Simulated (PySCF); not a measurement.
# One shape, several levels: doublet BH4O

Wanted: a comparison of 4 runs (UM06-2X/STO-6G, UPBE0/STO-6G, UCCSDT/STO-6G, FCI/STO-6G) of doublet BH4O. Input form: a Python script.

The calculation is run with PySCF 2.14.0.

7 further runs of the same task are left out: 7 set aside as unsound or not needed.

### Step 1. The structure to begin with

BH4O has 6 atoms, charge 0, and is taken as a doublet. As SMILES of the parent species, `[BH3-]O`. The shape is that of a GFN2-xTB optimisation. That shape belongs to the parent species and isn't relaxed for this state.

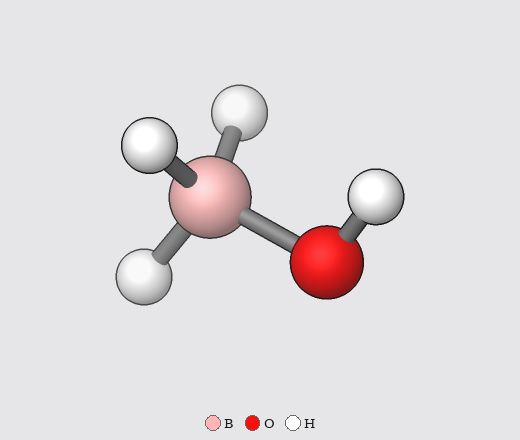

Viewed from a chosen angle; boron pink, oxygen red, hydrogen white.

### Step 2. A single-point energy at UM06-2X/STO-6G (run 1)

input.py

```python
from pyscf import gto, dft

system = gto.Mole()
system.atom = '''
B   -0.074670  -0.173680  -0.316420
O   -0.013550   1.016190   0.603980
H    1.062740  -0.650510  -0.499740
H   -0.542300   0.195170  -1.379270
H   -0.789000  -1.072510   0.169030
H    0.356770   0.685330   1.422430
'''
system.spin = 1
system.basis = 'sto-6g'
system.max_memory = 1860
system.verbose = 3
system.build()

calc0 = dft.UKS(system, xc='m06-2x')
calc0.conv_tol = 1e-10
calc0.grids.level = 5
calc0.kernel()
if not calc0.converged:
    calc0 = calc0.newton().run(calc0.mo_coeff, calc0.mo_occ)

etot = calc0.e_tot
print('Final energy', etot)
```

Run with:

```console
$ OMP_NUM_THREADS=1 python input.py
```

What it wrote:

```text
WARN: HOMO -0.278342296135478 >= LUMO -0.278342296135477

converged SCF energy = -101.968050886024  <S^2> = 0.75483045  2S+1 = 2.0048246
Final energy -101.9680508860239
```

Run time: 6.6 s. Hardware: 1 thread of Arm Neoverse V1, shared host; peak memory 0.19 GiB.

### Step 3. A single-point energy at UPBE0/STO-6G (run 2)

input.py

```python
from pyscf import gto, dft

mol = gto.M(
    atom='''
B       -0.074670      -0.173680      -0.316420
O       -0.013550       1.016190       0.603980
H        1.062740      -0.650510      -0.499740
H       -0.542300       0.195170      -1.379270
H       -0.789000      -1.072510       0.169030
H        0.356770       0.685330       1.422430
''',
    basis='sto-6g',
    verbose=3,
    spin=1,
    max_memory=1860,
)

calc0 = dft.UKS(mol, xc='pbe0')
calc0.conv_tol = 1e-10
calc0.grids.level = 5
calc0.kernel()
if not calc0.converged:
    calc0 = calc0.newton().run(calc0.mo_coeff, calc0.mo_occ)

e_final = calc0.e_tot
print('Final energy', e_final)
```

Run with:

```console
$ OMP_NUM_THREADS=1 python input.py
```

What it wrote:

```text
converged SCF energy = -101.907905442953  <S^2> = 0.7539484  2S+1 = 2.0039445
Final energy -101.90790544295261
```

Wall time 4.2 s (1 thread of Arm Neoverse V1, shared host); peak memory 0.18 GiB.

Run 3 isn't shown in full; the table further down has it.

### Step 4. A single-point energy at FCI/STO-6G (run 4)

input.py

```python
from pyscf import gto, scf, mcscf

mol = gto.M(
    atom='''
B   -0.074670  -0.173680  -0.316420
O   -0.013550   1.016190   0.603980
H    1.062740  -0.650510  -0.499740
H   -0.542300   0.195170  -1.379270
H   -0.789000  -1.072510   0.169030
H    0.356770   0.685330   1.422430
''',
    spin=1,
    charge=0,
    max_memory=1860,
    basis='sto-6g',
    verbose=4,
)

mf = scf.ROHF(mol)
mf.conv_tol = 1e-10
mf.kernel()
if not mf.converged:
    mf = mf.newton().run(mf.mo_coeff, mf.mo_occ)

cas = mcscf.CASCI(mf, mf.mo_coeff.shape[-1] - 2, (mol.nelec[0] - 2, mol.nelec[1] - 2))  # full CI above the frozen core
cas.fix_spin_(ss=0.75)
cas.kernel()
e_tot = cas.e_tot
print('E(%s) = %.9f' % ('FCI', e_tot))
```

Run with:

```console
$ OMP_NUM_THREADS=1 python input.py
```

What it wrote:

```text
PySCF version 2.14.0

[... 66 lines left out ...]
converged SCF energy = -101.436386773632
[... 1 line left out ...]
******** <class 'pyscf.mcscf.casci.CASCI'> ********
CAS (7e+6e, 12o), ncore = 2, nvir = 0
natorb = False
canonicalization = True
sorting_mo_energy = False
******** <class 'pyscf.fci.addons.SpinPenaltyFCISolver'> ********
max. cycles = 200
conv_tol = 1e-08
davidson only = True
linear dependence = 1e-12
level shift = 0.001
max iter space = 12
nroots = 1
pspace_size = 400
spin = None
Density matrix diagonal elements [1.99109819 1.97452393 1.98521252 1.97164545 1.92416658 1.97162698
 1.04980396 0.02787072 0.02911052 0.02767238 0.02468394 0.02258485]
CASCI converged
CASCI E = -101.546694488254  E(CI) = -40.4312005376984  S^2 = 0.7500000
E(FCI) = -101.546694488
```

It took 15 s on 1 thread of Arm Neoverse V1, shared host; peak memory 0.28 GiB.

### Step 5. Overview of the runs

```tsv
run	level	integration grid	frozen core orbitals	energy (Eh)	dipole moment (D) of the reference	HOMO energy (eV)	LUMO energy (eV)	wall time
1	UM06-2X/STO-6G	5	–	-101.968051	3.02	-7.86	-2.03	6.6 s
2	UPBE0/STO-6G	5	–	-101.907905	3.00	-6.54	-2.96	4.2 s
3	UCCSDT/STO-6G	–	2	-101.546609	4.25	-9.92	3.64	1.9 s
4	FCI/STO-6G	–	2	-101.546694	4.27	–	–	15 s
```

### Step 6. What came out

| quantity | value |
| --- | --- |
| run 4: total energy | -101.54669 Eh |
| run 4: dipole moment (Hartree–Fock density) | 4.27 D |
| run 4: correlation energy (2 core orbitals frozen) | -110.3 mEh |

**Reading.** Against full CI in this basis: UCCSDT +0.1 mEh. Totals of different functionals can't be ranked against each other. In runs 1, 2, 3, 4 the basis is minimal, so the values are rough. All runs together took 28 s, the longest 15 s.
